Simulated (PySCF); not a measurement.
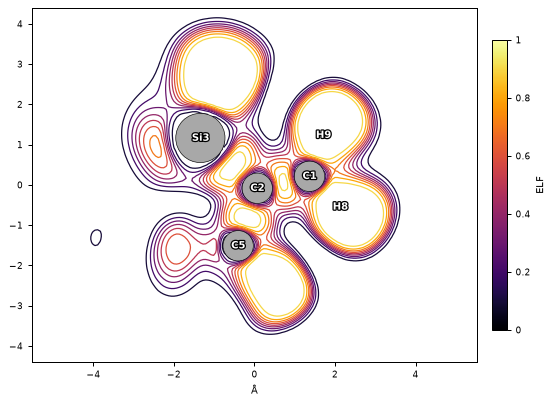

Figure. C₃H₈F₂Si₂ (charge +1, doublet). Electron localisation function on the plane of atoms Si3, C2 and C5. Grey discs cover the atomic cores.

Geometry: GFN2-xTB.

All numbers below come from PySCF 2.14.0, density-fitted response routines, UKS B3LYP, pcH-1 on C F H Si, non-relativistic, mean-field spin-orbit, GIAO.

Input file:

```
{"job": {"kind": "epr", "basis": "pcH-1"}, "charge": 1, "multiplicity": 2}
C     -2.159694    -0.678118    -0.578529
C     -1.027572    -0.425678     0.071947
Si     0.606048    -1.338014    -0.172141
Si     2.179766     0.915600    -0.556751
C     -0.933706     0.692912     1.074123
F     -0.344295     1.773290     0.477609
F     -0.070645     0.335493     2.058211
H     -3.065787    -0.122503    -0.391531
H     -2.225760    -1.457104    -1.319224
H      1.221349    -1.869637     1.035535
H      0.650600    -2.089199    -1.420144
H      2.324161     1.438928     0.790946
H      1.403617     1.654499    -1.540417
H      3.317461     0.159075    -1.075275
H     -1.879958     1.018447     1.523730
```

Run with:

```sh
OMP_NUM_THREADS=1 python probes_run.py task.json out
```

Q: Read the bonding off the picture.

A: The plane passes through C, Si and H nuclei. C–C (1.33 Å): the ELF peaks at about 0.95 between the atoms: a short, multiple covalent bond. C–Si (1.89 Å): the ELF peaks at about 0.95 between the atoms; a shared electron pair. C–H (1.08 Å): the ELF climbs to about 1 towards the hydrogen, as it does in any bond to H: a covalent bond by its length. C–C (1.50 Å): the ELF peaks at about 0.95 between the atoms, as expected for a shared electron pair.

Run time: the PySCF run behind this (15 atoms in its input) took 75 s on one thread of Arm Neoverse V2, with a peak memory of 1 GiB. The host was shared with other jobs, which can slow a run.
